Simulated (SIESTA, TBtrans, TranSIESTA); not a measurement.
# Green-function transport: 4 layers of NaF(001) between Nb(100) leads, part 3 of 4

How does 4 layers of NaF(001) between Nb(100) leads carry current as the voltage rises? The current runs along the third cell vector; the first and last atoms are layers of the leads.

SIESTA 5.4.2, TranSIESTA 5.4.2 and TBtrans 5.4.2; PBEsol, numerical atomic orbitals (SZP), PseudoDojo norm-conserving files converted to PSML; Green functions with half-infinite leads (the session's first sound run).

So far, transmission at the Fermi level: step 4 (transmission at zero bias) 0.00328. Also open channels of the lead: step 4 2.74.

**5. The open system under bias, bias -0.3 V**

This step: PBEsol, numerical atomic orbitals (SZP), PseudoDojo norm-conserving files converted to PSML; open system by non-equilibrium Green functions (TranSIESTA 5.4.2).

The lower lead's level is set to -0.15 eV and the upper one's to +0.15 eV. The run starts from the density of the voltage before, since a large jump in bias often fails to converge.

DEV.fdf

```
SystemLabel DEV
NumberOfAtoms 20
NumberOfSpecies 3
%block ChemicalSpeciesLabel
  1 41 Nb
  2 9 F
  3 11 Na
%endblock ChemicalSpeciesLabel
LatticeConstant 1.0 Ang
%block LatticeVectors
  3.320000 0.000000 0.000000
  0.000000 3.320000 0.000000
  0.000000 0.000000 30.160000
%endblock LatticeVectors
AtomicCoordinatesFormat Ang
%block AtomicCoordinatesAndAtomicSpecies
  0.000000 0.000000 0.830000 1
  1.660000 1.660000 2.490000 1
  0.000000 0.000000 4.150000 1
  1.660000 1.660000 5.810000 1
  0.000000 0.000000 7.470000 1
  1.660000 1.660000 9.130000 1
  1.660000 1.660000 11.630000 2
  0.000000 0.000000 11.630000 3
  0.000000 0.000000 13.930000 2
  1.660000 1.660000 13.930000 3
  1.660000 1.660000 16.230000 2
  0.000000 0.000000 16.230000 3
  0.000000 0.000000 18.530000 2
  1.660000 1.660000 18.530000 3
  0.000000 0.000000 21.030000 1
  1.660000 1.660000 22.690000 1
  0.000000 0.000000 24.350000 1
  1.660000 1.660000 26.010000 1
  0.000000 0.000000 27.670000 1
  1.660000 1.660000 29.330000 1
%endblock AtomicCoordinatesAndAtomicSpecies
XC.Functional GGA
XC.Authors PBEsol
PAO.BasisSize SZP
PAO.EnergyShift 0.01 Ry
PAO.SplitNorm 0.15
Mesh.Cutoff 300 Ry
ElectronicTemperature 300 K
Spin non-polarized
MaxSCFIterations 120
SCF.MustConverge true
SCF.DM.Tolerance 0.002
SCF.H.Tolerance 0.03 eV
TS.SCF.DM.Tolerance 0.0001
TS.SCF.H.Tolerance 3.675e-04 Ry
SCF.Mixer.Method Pulay
SCF.Mixer.Weight 0.05
SCF.Mixer.History 4
WriteMullikenPop 1
%block kgrid.MonkhorstPack
  8 0 0 0.0
  0 8 0 0.0
  0 0 2 0.0
%endblock kgrid.MonkhorstPack
%block TS.Elecs
  Left
  Right
%endblock TS.Elecs
%block TS.Elec.Left
  HS ELEC.TSHS
  DM-init bulk
  chemical-potential Left
  semi-inf-direction -A3
  electrode-position 1
  bulk true
  Eta 0.0001 eV
  Out-of-core true
  tbt.Out-of-core false
%endblock TS.Elec.Left
%block TS.Elec.Right
  HS ELEC.TSHS
  DM-init bulk
  chemical-potential Right
  semi-inf-direction +A3
  electrode-position end -1
  bulk true
  Eta 0.0001 eV
  Out-of-core true
  tbt.Out-of-core false
%endblock TS.Elec.Right
%block TS.ChemPots
  Left
  Right
%endblock TS.ChemPots
%block TS.ChemPot.Left
  mu V/2
  contour.eq
    begin
      C-Left
      T-Left
    end
%endblock TS.ChemPot.Left
%block TS.Contour.C-Left
  part circle
  from -80.0 eV + V/2 to -10 kT + V/2
  points 40
  method g-legendre
%endblock TS.Contour.C-Left
%block TS.Contour.T-Left
  part tail
  from prev to inf
  points 10
  method g-fermi
%endblock TS.Contour.T-Left
%block TS.ChemPot.Right
  mu -V/2
  contour.eq
    begin
      C-Right
      T-Right
    end
%endblock TS.ChemPot.Right
%block TS.Contour.C-Right
  part circle
  from -80.0 eV - V/2 to -10 kT - V/2
  points 40
  method g-legendre
%endblock TS.Contour.C-Right
%block TS.Contour.T-Right
  part tail
  from prev to inf
  points 10
  method g-fermi
%endblock TS.Contour.T-Right
TS.Elecs.Neglect.Principal true
TS.Contours.Eq.Pole 2.5 eV
%block TS.Contours.nEq
  neq
%endblock TS.Contours.nEq
%block TS.Contour.nEq.neq
  part line
  from -|V|/2 - 5 kT to |V|/2 + 5 kT
  delta 0.02 eV
  method mid-rule
%endblock TS.Contour.nEq.neq
Diag.ParallelOverK true
SaveElectrostaticPotential true
DM.UseSaveDM true
SolutionMethod transiesta
TS.Voltage -0.3 eV
TS.SCF.dQ.Converge false
TS.Contours.nEq.Eta 0.005 eV
```

Started as:

```
> OMP_NUM_THREADS=1 mpirun -n 4 siesta DEV.fdf > main.scf-0.3.out
```

The program printed:

```text
[set-up: chosen lines alone; mixer, timer, moment and ruler lines and repeats of a warning are left out throughout]
                           *  WELCOME TO SIESTA  *
reinit: Reading from file DEV.fdf
reinit: System Label: DEV
Semicore shell(s) with  8 electrons included in the valence for Nb
Semicore shell(s) with  8 electrons included in the valence for Na
# WARNING: This information might be incomplete!
siesta: System type = bulk
initatomlists: Number of atoms, orbitals, and projectors:     20   224   300
redata: Spin configuration                          = none
redata: Mesh Cutoff                                 =   300.0000 Ry
redata: Max. number of SCF Iter                     =      120
Total number of electrons:   220.000000
siesta: k-grid: Number of k-points = 77
Electrode: Left has very few k-points in the semi-infinite direction, at least 20 is recommended.
ts: Voltage                                         =   -0.3000 Volts
ts: Electronic temperature                          =  300.000000 K
ts: Solution method                                 =    BTD
ts:           >> Electrodes <<
ts: >> Left
ts:   Semi-infinite direction for electrode         = negative wrt. E3
ts:   Chemical shift                                =   -0.150000 eV
ts:   Electronic temperature                        =  300.000000 K
ts:   Bulk H, S in electrode region                 =    T
ts: >> Right
ts:   Semi-infinite direction for electrode         = positive wrt. E3
ts:   Chemical shift                                =    0.150000 eV
ts:   Electronic temperature                        =  300.000000 K
ts:   Bulk H, S in electrode region                 =    T
ts:            >> Residual contour <<
ts:    Number of poles                              =   16
ts:    Number of poles                              =   16
ts:          >> Equilibrium contour <<
ts:         >> non-Equilibrium contour <<
 Left principal cell is perfect!
 Right principal cell is perfect!
Attempting to read DM, EDM from TSDE file... Succeeded...
                     *  WELCOME TO TRANSIESTA  *
InitMesh: MESH = 36 x 36 x 320 = 414720
InitMesh: Mesh cutoff (required, used) =   300.000   311.128 Ry
[...]
transiesta: Charge distribution, target =    220.00000
Total charge                  [Q]  :    219.98842
Device                        [D]  :    114.80627
Left                          [E1] :    50.78691
Left                 / device [C1] :     1.19757
Right                         [E2] :    50.78691
Right                / device [C2] :     1.19767
Other                         [O]  :      1.21309
Excess charge                [dQ]  : -1.15775E-02
ts-q:         D        E1        C1        E2        C2         dQ
ts-q:   115.095    50.787     0.655    50.787     1.423 -0.400E-01
[...]
iscf     Eharris(eV)        E_KS(eV)     FreeEng(eV)     dDmax    Ef(eV) dHmax(eV)
ts-scf:    1   -33464.980030   -33512.866779   -33512.866779  0.082240 -4.490169 35.912388
ts-q:   167.617    50.787     1.709    50.787  -104.880 -0.528E+02
ts-scf:    2   159468.805520    29499.876987    29499.876987 28.000196 -4.490169**********
ts-q:   115.746    50.787     1.765    50.787     1.786  0.208E+01
ts-scf:    3   -34852.326265   -33545.142001   -33545.142001 27.867915 -4.490169 38.234389
ts-q:   115.230    50.787     1.548    50.787     1.623  0.119E+01
ts-scf:    4   -33543.880717   -33553.650157   -33553.650157  0.123259 -4.490169 13.090080
ts-q:   115.013    50.787     1.400    50.787     1.577  0.777E+00
ts-scf:    5   -33543.469536   -33549.281434   -33549.281434  0.029979 -4.490169 13.525685
ts-q:   115.163    50.787     0.857    50.787     1.411  0.219E+00
ts-scf:    6   -33510.124730   -33531.711599   -33531.711599  0.070000 -4.490169 21.943209
ts-q:   251.996    50.787     1.813    50.787  -274.926 -0.138E+03
ts-scf:    7   976799.805178   297024.169972   297024.169972 40.491681 -4.490169**********
ts-q:   115.005    50.787     1.268    50.787     1.453  0.513E+00
ts-scf:    8   -34637.843449   -33542.940563   -33542.940563 40.484522 -4.490169 16.610296
ts-q:   114.912    50.787     1.104    50.787     1.464  0.267E+00
ts-scf:    9   -33534.794854   -33539.129525   -33539.129525  0.022465 -4.490169 16.352012
ts-q:   115.093    50.787     1.213    50.787     1.518  0.611E+00
ts-scf:   10   -33549.169571   -33544.495661   -33544.495661  0.027464 -4.490169 15.847848
ts-q:   115.078    50.787     1.197    50.787     1.470  0.532E+00
ts-scf:   11   -33539.567950   -33542.161083   -33542.161083  0.020812 -4.490169 17.836125
ts-q:   374.164    50.787     1.184    50.787  -518.677 -0.261E+03
ts-scf:   12  3479054.539824  1115515.701163  1115515.701163 82.745117 -4.490169**********
ts-q:   114.989    50.787     1.258    50.787     1.455  0.490E+00
[... 89 further cycles ...]
ts-scf:  102   -33538.573493   -33538.598154   -33538.598154  0.000132 -4.490169  0.028045
ts-q:   114.807    50.787     1.197    50.787     1.197 -0.112E-01
ts-scf:  103   -33538.656765   -33538.627147   -33538.627147  0.000159 -4.490169  0.020132
ts-q:   114.808    50.787     1.197    50.787     1.197 -0.109E-01
ts-scf:  104   -33538.626907   -33538.626980   -33538.626980  0.000082 -4.490169  0.007581
ts-q:   114.807    50.787     1.197    50.787     1.197 -0.126E-01
ts-scf:  105   -33538.577087   -33538.602500   -33538.602500  0.000315 -4.490169  0.014857
ts-q:   114.807    50.787     1.197    50.787     1.198 -0.115E-01
ts-scf:  106   -33538.632624   -33538.617290   -33538.617290  0.000320 -4.490169  0.010326
ts-q:   114.808    50.787     1.197    50.787     1.197 -0.112E-01
ts-scf:  107   -33538.618311   -33538.617697   -33538.617697  0.000042 -4.490169  0.013065
ts-q:   114.807    50.787     1.197    50.787     1.197 -0.118E-01
ts-scf:  108   -33538.611326   -33538.614675   -33538.614675  0.000066 -4.490169  0.012958
ts-q:   114.807    50.787     1.197    50.787     1.197 -0.115E-01
ts-scf:  109   -33538.615698   -33538.615133   -33538.615133  0.002385 -4.490169  0.024000
ts-q:   114.807    50.787     1.197    50.787     1.197 -0.117E-01
ts-scf:  110   -33538.607521   -33538.611375   -33538.611375  0.002338 -4.490169  0.003440
ts-q:   114.808    50.787     1.197    50.787     1.197 -0.113E-01
ts-scf:  111   -33538.625995   -33538.618571   -33538.618571  0.000075 -4.490169  0.006299
ts-q:   114.807    50.787     1.197    50.787     1.197 -0.113E-01
ts-scf:  112   -33538.620209   -33538.619371   -33538.619371  0.000115 -4.490169  0.004360
ts-q:   114.807    50.787     1.197    50.787     1.197 -0.118E-01
ts-scf:  113   -33538.604286   -33538.611972   -33538.611972  0.000075 -4.490169  0.003847
SCF Convergence by DM+H criterion
max |DM_out - DM_in|         :     0.0000748996
max |H_out - H_in|      (eV) :     0.0038474957
     Q(TS) - Q(dev)          :    -0.0117598653
SCF cycle converged after 113 iterations
[...]
siesta: E_KS(eV) =           -27959.0881
[...]
Max    1.281068    constrained
[...]
Max    1.281068    constrained
[...]
transiesta: Charge distribution, target =    220.00000
Total charge                  [Q]  :    219.98824
Device                        [D]  :    114.80731
Left                          [E1] :    50.78691
Left                 / device [C1] :     1.19668
Right                         [E2] :    50.78691
Right                / device [C2] :     1.19734
Other                         [O]  :      1.21309
Excess charge                [dQ]  : -1.17599E-02
[...]
siesta: Final energy (eV):
siesta:  Band Struct. =   -5966.973407
siesta:       Kinetic =   10717.766019
siesta:       Hartree =    6518.124191
siesta:         Edftu =       0.000000
siesta:       Eso     =       0.000000
siesta:    Ext. field =       0.000000
siesta:         Exch. =   -5158.435923
siesta:         Corr. =    -402.571309
siesta:     Bulk bias =       0.000000
siesta:   Exch.-corr. =   -5561.007231
siesta:  Ion-electron =  -24874.498511
siesta:       Ion-ion =  -14759.472545
siesta:       Ekinion =       0.000000
siesta: D3 dispersion =       0.000000
siesta:         Total =  -27959.088077
ts:         E-dN  =      -0.420843
ts:     Band Stru =   -3110.070054
ts:       Kinetic =    6808.212189
ts:      Ion-elec =  -26544.468576
ts:         Total =  -33538.611972
siesta:         Fermi =      -4.490169
siesta: Atomic forces (eV/Ang):
siesta:      1    0.000000   -0.000000    0.009734
siesta:      2   -0.000007    0.000006   -0.196399
siesta:      3   -0.000066    0.000028   -0.083266
siesta:      4    0.001678    0.000926    1.095769
siesta:      5    0.000541   -0.000929    0.421116
siesta:      6   -0.002168   -0.000111   -1.253785
siesta:      7    0.000022   -0.000006   -0.346380
siesta:      8   -0.000009    0.000080   -0.399761
siesta:      9   -0.000019   -0.000160   -0.009455
siesta:     10   -0.000356    0.000343    0.125658
siesta:     11   -0.000130    0.000075   -0.081140
siesta:     12    0.000137    0.000068   -0.048451
siesta:     13    0.000006    0.000020    0.289523
siesta:     14    0.000032   -0.000140    0.445487
siesta:     15    0.000498   -0.000320    1.281068
siesta:     16   -0.000076   -0.000153   -0.414130
siesta:     17   -0.000077    0.000031   -1.101803
siesta:     18   -0.000010    0.000256    0.139679
siesta:     19    0.000004   -0.000013    0.149289
siesta:     20    0.000000    0.000000    0.020896
siesta: ----------------------------------------
siesta:    Tot   -0.000000    0.000000    0.043648
[...]
WARNING: BASIS_ENTHALPY and BASIS_HARRIS_ENTHALPY files are deprecated. They will be removed in future releases.
[...]
Mulliken Atomic Populations:
Atom #   charge [q] valence [e]  Species
     1     0.000065   12.999935  Nb
     2     0.001932   12.998068  Nb
     3     0.008712   12.991288  Nb
     4    -0.002505   13.002505  Nb
     5     0.071775   12.928225  Nb
     6    -0.112730   13.112730  Nb
     7    -0.295255    7.295255  F
     8     0.370976    8.629024  Na
     9    -0.343867    7.343867  F
    10     0.308463    8.691537  Na
    11    -0.343702    7.343702  F
    12     0.307037    8.692963  Na
    13    -0.295290    7.295290  F
    14     0.369569    8.630431  Na
    15    -0.113234   13.113234  Nb
    16     0.071937   12.928063  Nb
    17    -0.002819   13.002819  Nb
    18     0.008704   12.991296  Nb
    19     0.001927   12.998073  Nb
    20     0.000065   12.999935  Nb
--------------------
 Total     0.011760
[...]
Job completed
Job completed
```

The job ended after 11 min (4 MPI ranks of Arm Neoverse V2, shared host; peak memory 0.96 GiB).

This step gave:

```yaml
excess_charge_of_the_open_region: -0.0118 e
```

Electrostatic, planar mean. Potential energy less that at 0 V, bias -0.3 V against z:

```tsv
z (Å)	potential energy less that at 0 V, bias -0.3 V (eV)
0	-0.150
2	-0.150
4	-0.150
6	-0.151
8	-0.149
10	-0.149
12	-0.0749
14	0.0362
16	0.127
18	0.159
20	0.150
22	0.146
24	0.147
26	0.149
28	0.150
30	0.151
```

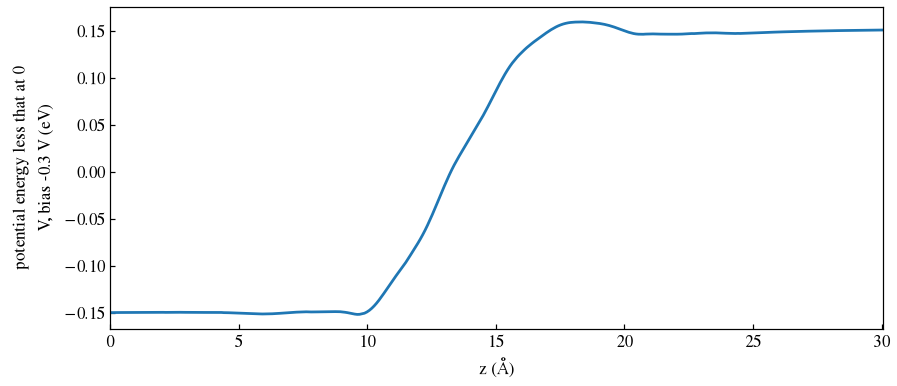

Potential energy less that at 0 V, bias -0.3 V, plotted against z.

The open region is not held to a fixed charge; it ends 0.012 electron under neutrality, which is small. Between means over 1.5 Å inside either lead (below z = 9.1 and above 21.0 Å) the potential energy changes by 98.6 % of the bias. The potential in the middle of the channel lies nearer to the level of the second (high z) lead than halfway; the runs don't show the cause.

**6. Transmission and current under bias, bias -0.3 V**

This step: PBEsol, numerical atomic orbitals (SZP), PseudoDojo norm-conserving files converted to PSML; open system by non-equilibrium Green functions (TBtrans 5.4.2).

The transmission is formed anew from the Hamiltonian under bias, and the current is its integral weighted by the difference of the leads' Fermi functions.

TBT.fdf

```
TS.Voltage -0.3 eV
%block TBT.k
  16 0 0 0.0
  0 16 0 0.0
  0 0 1 0.0
%endblock TBT.k
%block TBT.Contour.line
  from -1.02 eV to 1.02 eV
  delta 0.04 eV
  method mid-rule
%endblock TBT.Contour.line
TBT.T.Bulk true
TBT.DOS.Gf true
TBT.T.Eig 0
TBT.Elecs.Eta 0.0001 eV
%include DEV.fdf
```

Started as:

```
> OMP_NUM_THREADS=1 mpirun -n 4 tbtrans TBT.fdf > main.tbt-0.3.out
```

The program printed:

```text
[set-up: chosen lines alone; mixer, timer, moment and ruler lines and repeats of a warning are left out throughout]
                           *  WELCOME TO TBtrans  *
reinit: Reading from file TBT.fdf
reinit: System Label: DEV
tbt: Number of transport k-points = 130
tbt: Electronic temperature (reference)             =  300.0000 K
tbt: Voltage                                        =   -0.3000 Volts
tbt:           >> Electrodes <<
tbt: >> Left
tbt:   Chemical shift                               =   -0.150000 eV
tbt:   Electronic temperature                       =  300.000000 K
tbt:   Electrode self-energy imaginary Eta          =  0.1000E-03 eV
tbt: >> Right
tbt:   Chemical shift                               =    0.150000 eV
tbt:   Electronic temperature                       =  300.000000 K
tbt:   Electrode self-energy imaginary Eta          =  0.1000E-03 eV
ts:              >> TBtrans contour <<
 Left principal cell is perfect!
 Right principal cell is perfect!
Region (12): [A]-device
  [ 5 -- 16 ]
  [ 1 -- 4 ]
  [ 17 -- 20 ]
  [ 12 -- 16 ]
Region (3): [TRI] device region
tbt: [memory] sum of electrode and sparse: 4.795 MB
tbt: Estimated file size of DEV.TBT.nc: 5.750 MB
[...]
Currents (ensure entire Fermi function window):
Left -> Right, V [V] / I [A]: -.300000     V / -.119809E-07 A
Left -> Right, V [V] / P [W]: -.300000     V / -.242093E-08 W
```

Wall time 29 s (4 MPI ranks); peak memory 0.18 GiB.

Numbers from this step:

- transmission at the Fermi level: 0.002569
- current: -2.40e-8 A, both spins

One spin; bias -0.3 V. The transmission by energy, zero at the mean Fermi level:

```tsv
energy (eV)	transmission
-1.000	2.8e-5
-0.920	3.1e-5
-0.800	2.9e-5
-0.720	4.4e-5
-0.600	8.6e-5
-0.520	7.8e-5
-0.400	1.2e-4
-0.320	2.3e-4
-0.200	8.6e-4
-0.120	3.9e-4
0.000	0.00257
0.120	2.6e-4
0.200	0.00563
0.320	0.0154
0.400	0.00950
0.480	0.00791
0.600	0.0356
0.680	0.0454
0.720	0.0437
0.800	0.0389
0.880	0.0477
1.000	0.0693
```

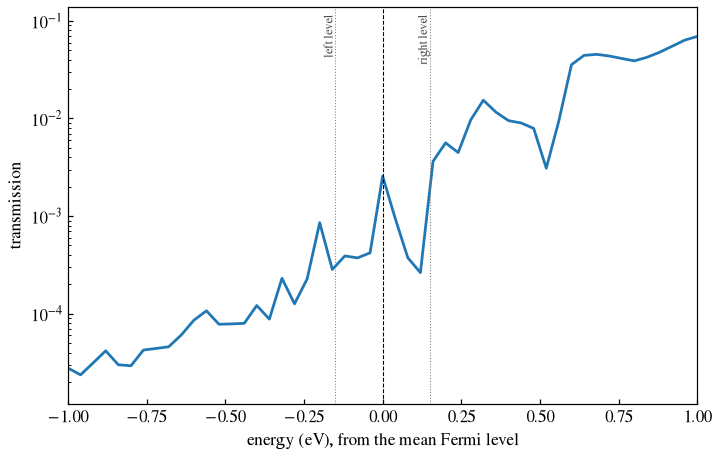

Transmission against energy.

The current is -24.0 nA for both spins, so I/V is 0.00103 G0. TBtrans prints one spin, half of that. One point of the energy grid, at -0.00 eV, carries about 33 % of the thermally weighted sum, so the grid doesn't resolve T(E) there and the value is uncertain.

**7. Self-consistent junction under bias, bias -0.6 V**

This step: PBEsol, numerical atomic orbitals (SZP), PseudoDojo norm-conserving files converted to PSML; open system by non-equilibrium Green functions (TranSIESTA 5.4.2).

The bias moves on to -0.6 V from the last converged density.

Changes to DEV.fdf since step 5:

```diff
@@ -145,3 +145,3 @@
 SolutionMethod transiesta
-TS.Voltage -0.3 eV
+TS.Voltage -0.6 eV
 TS.SCF.dQ.Converge false
```

Started as:

```
> OMP_NUM_THREADS=1 mpirun -n 4 siesta DEV.fdf > main.scf-0.6.out
```

The program printed:

```text
[...]
initatomlists: Number of atoms, orbitals, and projectors:     20   224   300
siesta: k-grid: Number of k-points = 77
ts: Voltage                                         =   -0.6000 Volts
Attempting to read DM, EDM from TSDE file... Succeeded...
InitMesh: MESH = 36 x 36 x 320 = 414720
[...]
iscf     Eharris(eV)        E_KS(eV)     FreeEng(eV)     dDmax    Ef(eV) dHmax(eV)
[...]
ts-scf:  105   -33538.617724   -33538.608090   -33538.608090  0.000506 -4.490169  0.003574
ts-q:   114.808    50.787     1.196    50.787     1.198 -0.115E-01
[...]
ts-scf:  107   -33538.608840   -33538.610559   -33538.610559  0.000154 -4.490169  0.001047
ts-q:   114.808    50.787     1.196    50.787     1.198 -0.116E-01
ts-scf:  108   -33538.609813   -33538.610189   -33538.610189  0.000053 -4.490169  0.000945
[...]
SCF Convergence by DM+H criterion
max |DM_out - DM_in|         :     0.0000534656
max |H_out - H_in|      (eV) :     0.0009449455
     Q(TS) - Q(dev)          :    -0.0115539321
SCF cycle converged after 108 iterations
Total charge                  [Q]  :    219.98845
Excess charge                [dQ]  : -1.15539E-02
siesta:         Total =  -27959.086295
siesta:         Fermi =      -4.490169
Job completed
```

Elapsed: 12 min, on 4 MPI ranks; peak memory 0.96 GiB.

Electrostatic, planar mean. Table of potential energy less that at 0 V, bias -0.6 V by z:

```tsv
z (Å)	potential energy less that at 0 V, bias -0.6 V (eV)
0	-0.300
2	-0.299
4	-0.298
6	-0.299
8	-0.299
10	-0.299
12	-0.160
14	0.0513
16	0.214
18	0.285
20	0.302
22	0.300
24	0.299
26	0.300
28	0.301
30	0.302
```

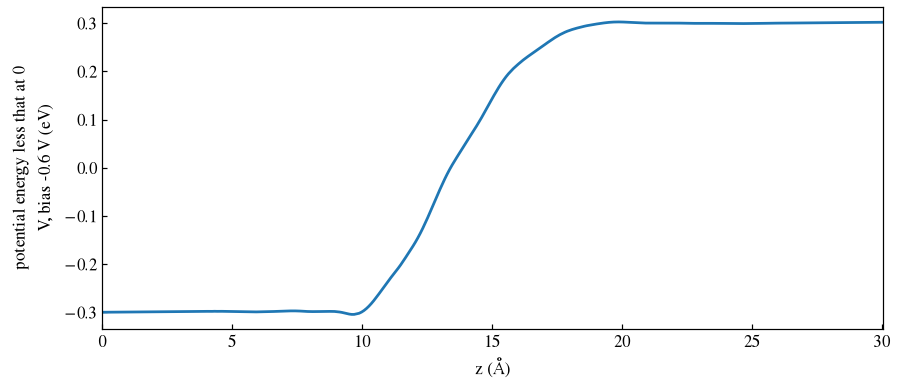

Potential energy less that at 0 V, bias -0.6 V, plotted against z.

The open region is not held to a fixed charge; it ends 0.012 electron under neutrality, which is small. Between means over 1.5 Å inside either lead (below z = 9.1 and above 21.0 Å) the potential energy changes by 99.7 % of the bias.

(Continued in part 4 of 4.)

[Logs are printed without paths, hosts, clocks, repeated set-up lines and the standing remarks that a program may print on its own settings, such as how far it seeks lower states.]

[Hosts, paths, dates, database ids (printed as entryN), source tags and the programs' standing remarks are cut or masked in the printed files.]

[The hand estimate by Mott's formula is printed only where it lies within 25 % of the full integral.]
